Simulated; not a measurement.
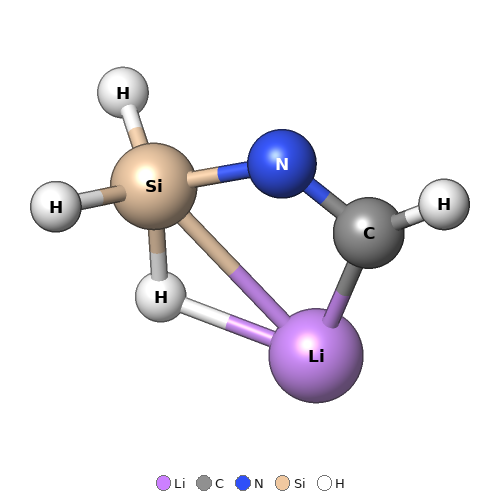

Rendered structure (ball-and-stick style). Every bond is drawn as one stick, whatever its order.

Computed geometry: PBE0-D4/def2-TZVP optimisation. No frequency run is at hand to confirm it as a minimum.

**Which formula does it have?**

CH4LiNSi, 8 atoms: 1 carbon, 4 hydrogen, 1 lithium, 1 nitrogen and 1 silicon.

**How many bonds of each kind are drawn?**

3 Si–H, 1 C–Li, 1 C–N, 1 Li–Si, 1 C–H, 1 N–Si, 1 Li–H. Sticks follow a distance rule.

**Give the symmetry (Schoenflies symbol).**

Cs.

**How many atoms are distinct by symmetry?**

7: 1 Li, 1 C, 1 N, 1 Si, 1 H, 1 H, 2 H.

Run time: the PBE0-D4/def2-TZVP run behind this (8 atoms in its input) took 20 s of wall time on 2 threads of Arm Neoverse V1. The host was shared with other jobs. The program was a development build.
